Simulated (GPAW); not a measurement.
Two runs on Al3BP4 (ordered alloy, started on the zincblende lattice) (P-43m).

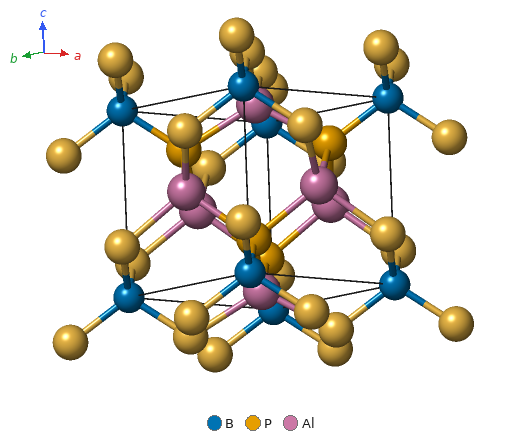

The structure (boron blue, phosphorus orange, aluminium pink). Some periodic images of atoms are drawn too.

The structure was built from a prototype and need not be the compound's stable phase.

```xyz
8
Lattice="5.2802 0.0000 0.0000 0.0000 5.2802 0.0000 0.0000 0.0000 5.2802" Properties=species:S:1:pos:R:3 pbc="T T T"
B     0.0000    0.0000    0.0000
P     1.1936    1.1936    1.1936
Al    2.6401    2.6401    0.0000
P     4.0866    4.0866    1.1936
Al    2.6401    0.0000    2.6401
P     4.0866    1.1936    4.0866
Al    0.0000    2.6401    2.6401
P     1.1936    4.0866    4.0866
```

The structure was relaxed with PBE. The structure type comes from a generator and need not be one that this composition takes. The runs that relaxed it are not among those shown.

The first (GPAW, G0W0 on PBE, PAW, 2×2×2 mesh, 230 bands, screening to 78 eV, Godby-Needs plasmon pole) moved the gap on the mesh from 1.04 eV to 1.67 eV.

Question: What gap does the second give (GPAW, G0W0 on PBE, PAW, 2×2×2 mesh, 230 bands, screening to 78 eV, full frequency, Hilbert transform)?

1.68 eV, that is +0.02 eV from the first. These two treatments agree here; that need not hold for other pole counts or grids.

These stock PAW sets were not made for GW.

In the G0W0 run levels were corrected at 2 k points alone, so a gap called «on the mesh» is the least over those, and an edge elsewhere would be missed.

Measured cost of this study's runs, whether or not they are used above (GPAW, PBE, Al3BP4, 8 atoms, cutoff 600 eV), all on 4 MPI ranks of Arm Neoverse V1, shared host:

| run | k-mesh | bands | screening cutoff | frequencies | wall time |
| --- | --- | --- | --- | --- | --- |
| SCF | 4×4×4 | – | – | – | 11 s |
| states at fixed density | 2×2×2 | 505 | – | – | 2 min |
| G0W0 | 2×2×2 | 230 | 78 eV | plasmon pole | 26 s |
| G0W0 | 2×2×2 | 230 | 78 eV | full frequency | 2 min |

Each time is that of one step. Some steps read the files of earlier runs, which need not all be listed here.

[Paths, hosts, dates, memory and timing lines, banners, echoed tables and standing remarks are left out of the program output.]

[Logs are printed without paths, hosts, clocks, repeated set-up lines and the standing remarks that a program may print on its own settings, such as how far it seeks lower states.]

[Runs of the session that timed out or met a known fault of the program may be left out.]

[Hosts, paths, dates, database ids (printed as entryN), source tags and the programs' standing remarks are cut or masked in the printed files.]
